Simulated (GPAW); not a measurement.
# Eigenchannels: CO in line between two Zn chains

The transmission of CO in line between two Zn chains is taken apart here into eigenchannels, independent ways through the junction (PBE in GPAW, DZP basis). They are numbered by size at each energy, so that one number can stand for different waves at different energies. The atoms stand where they were built, without relaxation. Both spins are treated alike.

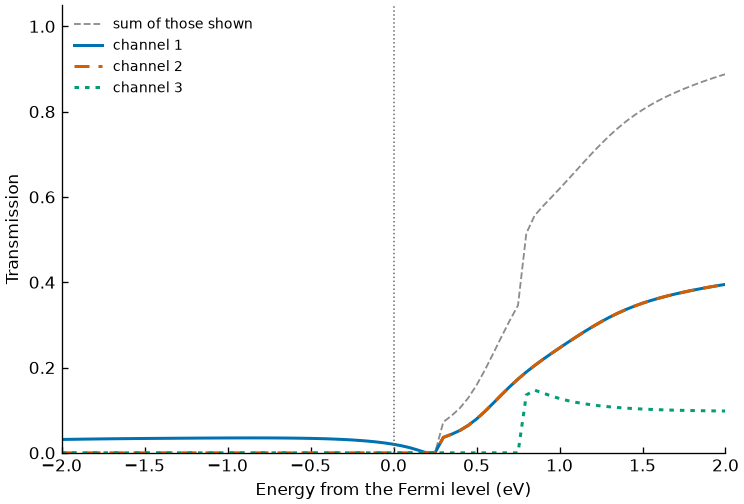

At the Fermi level channel 1, channel 2 and channel 3 pass 0.02, 0.00 and 0.00 of an electron wave for each spin; at low temperature practically all the current takes one of them. In this window channel 2 passes more than a tenth only from 0.60 eV on. The leads are straight, evenly spaced chains, which a free chain of such atoms needn't be.

Unless a measurement is named, the values are calculated.

Measured cost: 2.2 min on 1 thread of Arm Neoverse N1, shared host (GPAW, transmission, PBE, LCAO, Zn12CO, 14 atoms, k-mesh 1×1×3, basis dzp, transverse mesh 1×1).
